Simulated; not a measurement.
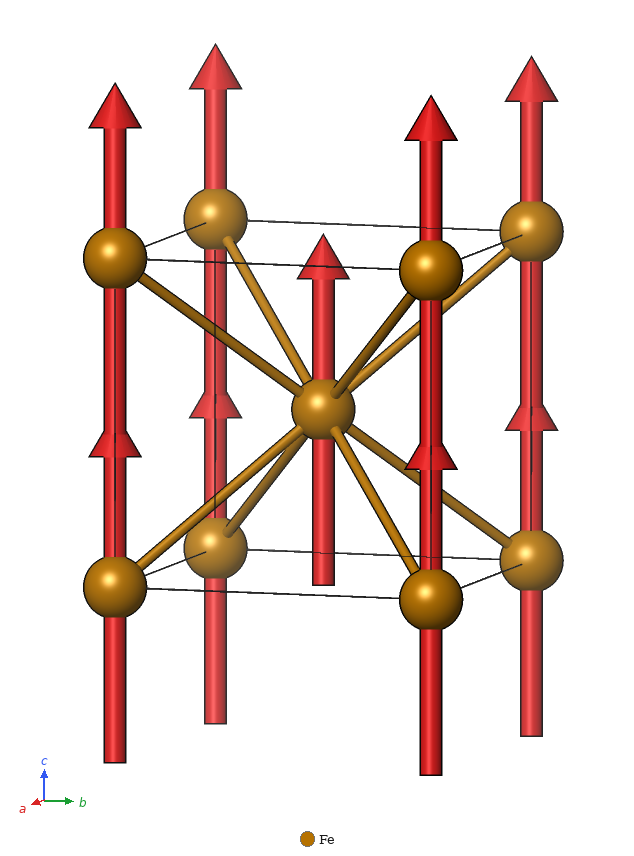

This ball-and-stick model is shown slightly off an axis. The outline marks the cell (the run's own, in a reduced setting). Arrows are the site magnetic moments above 0.25 μB; longer means larger, and red and blue are up and down (without spin-orbit coupling the axis itself is arbitrary).

This is the state reached for Fe. The calculation: unnamed code, DFT LDA, scalar-relativistic, plane waves, PAW, with plane waves up to 600 eV, k-points about 0.23 Å⁻¹ apart, Gaussian smearing of 0.05 eV, collinear spins.

Classify the order and state the moments.

Answer. Ferromagnetic (within this cell). Site moments: 2 Fe +2.0 μB. The net spin moment of the whole cell is 4.0 μB.

Starting structure: the standard structure of this element. Earlier steps of the study may have refined or changed the cell and positions. A calculation with the program used it as input.

The LDA single point behind this (2 atoms in its input) needed 5.6 s on 4 threads (processor not recorded). The program was a development build.
